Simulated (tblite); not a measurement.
Geometry relaxation, with input and output: CHCuP (charge +1)

System: CHCuP, charge +1.
Method: GFN2-xTB geometry optimisation, gas phase (tblite 0.8.0).

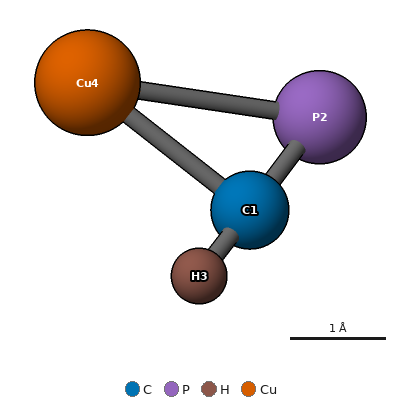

The starting structure (ball-and-stick view, seen at a tilt; atoms are numbered from 1 in the order of the input). Sticks mark near contacts. Bond lengths as drawn: Cu–P 2.60 Å, C–Cu 2.17 Å, C–H 1.08 Å and C–P 1.51 Å.

Input file:
```
{"job": {"kind": "relax", "xc": "GFN2-xTB", "basis": "xTB"}, "charge": 1, "multiplicity": 1}
C     -0.126700    -0.015000    -0.035100
P      1.369500     0.069000     0.166100
H     -1.197100    -0.064500    -0.181300
Cu    -0.168900     2.158000    -0.063900
```

The first line tells a small driver script what to run in tblite; the rest is the geometry in Å.

Run on 1 CPU thread, shared host.

Launched with:
```bash
OMP_NUM_THREADS=1 python <driver script> task.json out
```

Log:
```
step      E/eV     max force
  0    -232.21022    5.491
  1    -232.10873    7.066
  2    -232.39748    1.710
  3    -232.43953    1.177
  4    -232.48530    1.523
  5    -232.53455    1.259
  6    -232.54849    0.614
  7    -232.55907    0.328
  8    -232.56262    0.359
  9    -232.57339    0.144
 10    -232.57479    0.108
 11    -232.57535    0.067
 12    -232.57547    0.038
 13    -232.57558    0.043
 14    -232.57587    0.093
 15    -232.57645    0.170
 16    -232.57739    0.236
 17    -232.57838    0.220
 18    -232.57909    0.095
 19    -232.57923    0.008
```

Trajectory as extended XYZ (Å, eV, eV/Å), 20 frames, from step=0 to step=19:
```
4
Properties=species:S:1:pos:R:3:forces:R:3 step=0 energy=-232.21022
C    -0.1267   -0.0150   -0.0351   -5.3450   1.0180  -0.7380
P     1.3695    0.0690    0.1661    4.9040  -0.1150   0.6650
H    -1.1971   -0.0645   -0.1813    0.3820  -0.6380   0.0610
Cu   -0.1689    2.1580   -0.0639    0.0590  -0.2660   0.0110
4
Properties=species:S:1:pos:R:3:forces:R:3 step=1 energy=-232.10873
C    -0.2031   -0.0005   -0.0456    6.7990   1.6970   0.9030
P     1.4395    0.0673    0.1756   -4.1480  -0.4400  -0.5550
H    -1.1916   -0.0736   -0.1804   -2.7670  -0.9160  -0.3680
Cu   -0.1681    2.1542   -0.0637    0.1170  -0.3410   0.0200
4
Properties=species:S:1:pos:R:3:forces:R:3 step=2 energy=-232.39748
C    -0.1614    0.0128   -0.0401    1.1600   1.2480   0.1400
P     1.4161    0.0641    0.1725   -1.1090  -0.3430  -0.1450
H    -1.2107   -0.0808   -0.1829   -0.1300  -0.6340  -0.0090
Cu   -0.1672    2.1515   -0.0636    0.0790  -0.2710   0.0140
4
Properties=species:S:1:pos:R:3:forces:R:3 step=3 energy=-232.43953
C    -0.1520    0.0343   -0.0392   -0.5750   1.0230  -0.0920
P     1.4042    0.0583    0.1710    0.2720  -0.2980   0.0410
H    -1.2097   -0.0918   -0.1826    0.2450  -0.5290   0.0410
Cu   -0.1659    2.1468   -0.0633    0.0580  -0.1960   0.0100
4
Properties=species:S:1:pos:R:3:forces:R:3 step=4 energy=-232.48530
C    -0.1506    0.0754   -0.0395   -1.3430   0.6920  -0.1920
P     1.3990    0.0468    0.1704    0.7940  -0.2790   0.1110
H    -1.2083   -0.1131   -0.1822    0.5160  -0.3570   0.0760
Cu   -0.1634    2.1384   -0.0629    0.0320  -0.0550   0.0050
4
Properties=species:S:1:pos:R:3:forces:R:3 step=5 energy=-232.53455
C    -0.1591    0.1665   -0.0419   -1.2160  -0.2840  -0.1640
P     1.3946    0.0188    0.1702    0.3220  -0.1950   0.0460
H    -1.2007   -0.1603   -0.1805    0.9120   0.0740   0.1240
Cu   -0.1581    2.1226   -0.0619   -0.0180   0.4060  -0.0060
4
Properties=species:S:1:pos:R:3:forces:R:3 step=6 energy=-232.54849
C    -0.1646    0.1595   -0.0426   -0.6030  -0.0780  -0.0830
P     1.3926    0.0175    0.1700    0.1220  -0.1740   0.0190
H    -1.1927   -0.1576   -0.1794    0.4900  -0.0760   0.0680
Cu   -0.1585    2.1281   -0.0620   -0.0090   0.3280  -0.0040
4
Properties=species:S:1:pos:R:3:forces:R:3 step=7 energy=-232.55907
C    -0.1751    0.1708   -0.0443    0.3250   0.0060   0.0430
P     1.3861    0.0065    0.1692   -0.1970  -0.1090  -0.0250
H    -1.1763   -0.1675   -0.1770   -0.1180  -0.2150  -0.0130
Cu   -0.1580    2.1376   -0.0621   -0.0110   0.3180  -0.0050
4
Properties=species:S:1:pos:R:3:forces:R:3 step=8 energy=-232.56262
C    -0.1768    0.1770   -0.0446    0.3560  -0.0070   0.0480
P     1.3832    0.0009    0.1689   -0.1690  -0.0930  -0.0220
H    -1.1719   -0.1749   -0.1763   -0.1710  -0.1990  -0.0210
Cu   -0.1578    2.1446   -0.0621   -0.0160   0.3000  -0.0050
4
Properties=species:S:1:pos:R:3:forces:R:3 step=9 energy=-232.57339
C    -0.1802    0.1985   -0.0455    0.1160  -0.0660   0.0170
P     1.3722   -0.0243    0.1678    0.0500  -0.0440   0.0070
H    -1.1574   -0.2092   -0.1739   -0.1260  -0.0280  -0.0170
Cu   -0.1580    2.1825   -0.0625   -0.0390   0.1380  -0.0070
4
Properties=species:S:1:pos:R:3:forces:R:3 step=10 energy=-232.57479
C    -0.1794    0.1968   -0.0454    0.0250  -0.0180   0.0040
P     1.3718   -0.0287    0.1677    0.0990  -0.0420   0.0140
H    -1.1567   -0.2144   -0.1738   -0.0830   0.0060  -0.0120
Cu   -0.1590    2.1939   -0.0627   -0.0410   0.0540  -0.0060
4
Properties=species:S:1:pos:R:3:forces:R:3 step=11 energy=-232.57535
C    -0.1780    0.1934   -0.0452   -0.0050   0.0040   0.0000
P     1.3738   -0.0302    0.1680    0.0560  -0.0360   0.0080
H    -1.1587   -0.2149   -0.1740   -0.0120   0.0290  -0.0020
Cu   -0.1603    2.1992   -0.0630   -0.0390   0.0030  -0.0050
4
Properties=species:S:1:pos:R:3:forces:R:3 step=12 energy=-232.57547
C    -0.1772    0.1915   -0.0450    0.0100   0.0120   0.0020
P     1.3753   -0.0304    0.1682    0.0120  -0.0330   0.0020
H    -1.1601   -0.2134   -0.1742    0.0150   0.0310   0.0010
Cu   -0.1614    2.1997   -0.0631   -0.0360  -0.0100  -0.0050
4
Properties=species:S:1:pos:R:3:forces:R:3 step=13 energy=-232.57558
C    -0.1764    0.1908   -0.0449    0.0290   0.0140   0.0040
P     1.3766   -0.0312    0.1684   -0.0250  -0.0300  -0.0030
H    -1.1607   -0.2117   -0.1744    0.0300   0.0300   0.0040
Cu   -0.1628    2.1997   -0.0633   -0.0350  -0.0130  -0.0050
4
Properties=species:S:1:pos:R:3:forces:R:3 step=14 energy=-232.57587
C    -0.1742    0.1901   -0.0445    0.0670   0.0150   0.0090
P     1.3793   -0.0347    0.1688   -0.0890  -0.0230  -0.0120
H    -1.1610   -0.2077   -0.1745    0.0520   0.0260   0.0070
Cu   -0.1674    2.1998   -0.0639   -0.0300  -0.0170  -0.0040
4
Properties=species:S:1:pos:R:3:forces:R:3 step=15 energy=-232.57645
C    -0.1694    0.1910   -0.0437    0.1160   0.0140   0.0150
P     1.3836   -0.0441    0.1694   -0.1680  -0.0120  -0.0220
H    -1.1597   -0.2001   -0.1744    0.0750   0.0180   0.0100
Cu   -0.1779    2.2007   -0.0654   -0.0230  -0.0210  -0.0030
4
Properties=species:S:1:pos:R:3:forces:R:3 step=16 energy=-232.57739
C    -0.1608    0.1952   -0.0424    0.1620   0.0100   0.0200
P     1.3896   -0.0630    0.1704   -0.2340   0.0060  -0.0310
H    -1.1547   -0.1878   -0.1740    0.0840   0.0050   0.0120
Cu   -0.1974    2.2031   -0.0681   -0.0110  -0.0220  -0.0010
4
Properties=species:S:1:pos:R:3:forces:R:3 step=17 energy=-232.57838
C    -0.1517    0.2021   -0.0410    0.1600   0.0060   0.0190
P     1.3935   -0.0843    0.1710   -0.2170   0.0180  -0.0290
H    -1.1469   -0.1766   -0.1732    0.0580  -0.0080   0.0090
Cu   -0.2181    2.2064   -0.0710   -0.0010  -0.0150   0.0000
4
Properties=species:S:1:pos:R:3:forces:R:3 step=18 energy=-232.57909
C    -0.1461    0.2090   -0.0403    0.0790   0.0050   0.0070
P     1.3934   -0.0988    0.1712   -0.0940   0.0100  -0.0120
H    -1.1396   -0.1717   -0.1722    0.0130  -0.0120   0.0040
Cu   -0.2310    2.2090   -0.0728    0.0020  -0.0030   0.0010
4
Properties=species:S:1:pos:R:3:forces:R:3 step=19 energy=-232.57923
C    -0.1451    0.2123   -0.0402    0.0080   0.0000  -0.0020
P     1.3918   -0.1025    0.1710   -0.0080   0.0000   0.0000
H    -1.1368   -0.1729   -0.1718    0.0000  -0.0030   0.0010
Cu   -0.2333    2.2107   -0.0731    0.0000   0.0020   0.0000
```

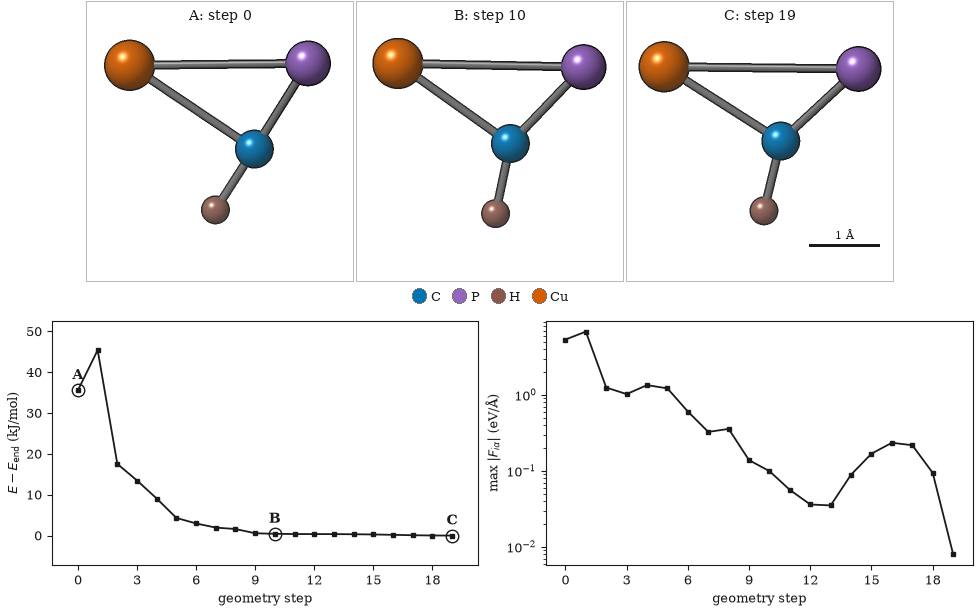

Frames of the relaxation (ball-and-stick view, seen at a tilt) above the curves, on which the letters mark them (steps are counted from 0).

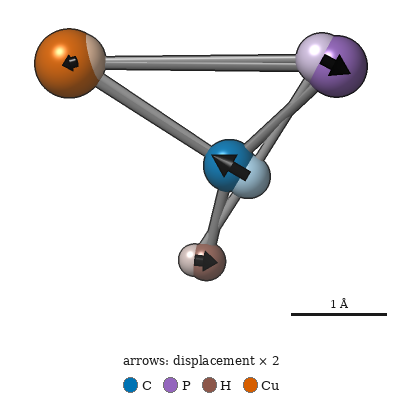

Start (faint) and end (solid) with the displacements as black arrows, magnified 2 times (ball-and-stick view, seen at a tilt). The two geometries are laid on each other by the best rigid fit. The atom that moves furthest after the best rigid fit is C1 (0.23 Å). By element the largest moves are C 0.23 Å, P 0.17 Å, H 0.12 Å, Cu 0.08 Å. Among the contacts that change: P2–Cu4 2.605 → 2.838 Å, C1–Cu4 2.174 → 2.001 Å, C1–P2 1.512 → 1.583 Å, C1–H3 1.081 → 1.072 Å. Among the angles that change: P2–C1–H3 179.4° → 147.5°, H3–C1–Cu4 91.4° → 108.4°, P2–C1–Cu4 88.0° → 104.1°. Over 19 geometry steps the energy falls by 35.6 kJ/mol. Largest force component: 5.3 eV/Å at the start, 0.008 eV/Å at the end. (Atoms are counted from 1 in the order of the input.)

Key numbers:

```json
{"quantity": "outcome", "value": "converged"}
{"quantity": "total energy", "value": "−232.5792 eV"}
{"quantity": "peak memory", "value": "0.4 GiB"}
```

Run time: a run of the GFN2-xTB geometry optimisation behind this (4 atoms in its input) took 0.09 s of wall time on one thread of Arm Neoverse N1. The machine was shared with other jobs.
